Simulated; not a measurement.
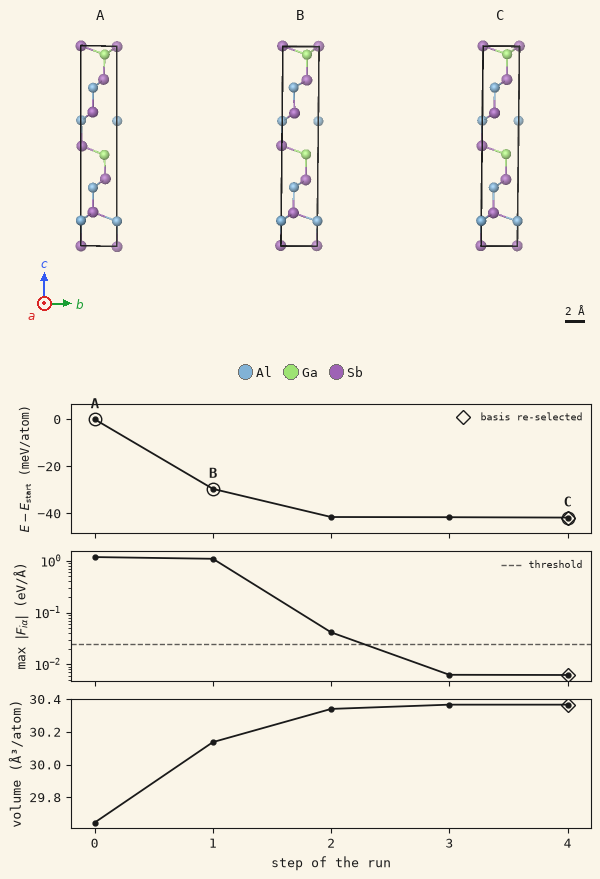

Frames of a relaxation of a crystal of Al2GaSb3 (a generated structure, set up in P1) (coarse preliminary run), marked on the history of the run. A ball-and-stick model of the cell of the calculation, seen along the a axis.

Level of theory: DFT PBE, scalar-relativistic, plane waves, PAW. Settings: plane-wave cutoff 420 eV; k-point mesh 3 × 3 × 1; occupations gaussian; smearing width 0.1 eV; no spin polarisation; cell and atoms relaxed; force threshold 0.025 eV/Å; at most 60 steps.

What happens along the run?

A Sb atom moves most relative to the cell: 0.16 Å roughly along [1 1 0]. Largest moves by element: Sb 0.16 Å, Ga 0.08 Å, Al 0.06 Å. The volume changes by +2.4 %, with a 4.388 → 4.458 Å (+1.6 %), b 4.424 → 4.457 Å (+0.7 %), c 21.217 → 21.180 Å (−0.2 %), α 91.8° → 90.0°, β 88.6° → 90.0°, γ 120.2° → 120.0°. Some distances before and after: Al–Sb 2.537 → 2.708 Å, Al–Sb 2.875 → 2.707 Å, Ga–Sb 2.562 → 2.711 Å, Ga–Sb 2.546 → 2.685 Å. Among the angles between lasting bonds that change: Al–Sb–Ga 114.6° → 108.2°, Al–Sb–Ga 114.3° → 108.2°, Sb–Al–Sb 105.0° → 110.8°. The space group (tolerance 0.01 Å) goes from P1 (No. 1) to P3m1 (No. 156). Over 3 accepted moves (4 points after the start) the energy falls by 41.7 meV per atom. The largest force component goes from 1.2 to 0.0062 eV/Å. The pressure goes from 1.60 to 0.03 GPa. The SCF was repeated once at an unchanged geometry on a basis and grid sized afresh for the cell, which shifted the energy by 0.2 meV per atom at most. From step 0 to 1: a Sb atom moves most (0.19 Å), volume +1.7 %, energy −29.6 meV per atom. From step 1 to 4: an Al atom moves most (0.10 Å), volume +0.8 %, energy −12.2 meV per atom.

```json
{"step": "0", "E − E(0), meV/atom": "0.00", "largest force component, eV/Å": "1.1839", "pressure, GPa": "1.60", "volume, Å³/atom": "29.646", "note": ""}
{"step": "1", "E − E(0), meV/atom": "-29.55", "largest force component, eV/Å": "1.0967", "pressure, GPa": "0.45", "volume, Å³/atom": "30.138", "note": ""}
{"step": "2", "E − E(0), meV/atom": "-41.51", "largest force component, eV/Å": "0.0414", "pressure, GPa": "0.05", "volume, Å³/atom": "30.341", "note": ""}
{"step": "3", "E − E(0), meV/atom": "-41.59", "largest force component, eV/Å": "0.0063", "pressure, GPa": "0.03", "volume, Å³/atom": "30.367", "note": ""}
{"step": "4", "E − E(0), meV/atom": "-41.75", "largest force component, eV/Å": "0.0062", "pressure, GPa": "0.03", "volume, Å³/atom": "30.367", "note": "same geometry, new basis"}
```

Timing: the PBE cell relaxation behind this (12 atoms in its input) took 39 s of wall time on one thread of Intel Xeon 6975P-C (Granite Rapids), with a peak memory of 0.65 GiB. Command: `dft run input.yaml --threads 1 --pin off --max-ram 2560MiB --backend cpu --events-out ev --progress --plain --runs-dir out`. The host was shared with other jobs. The program was a development build.
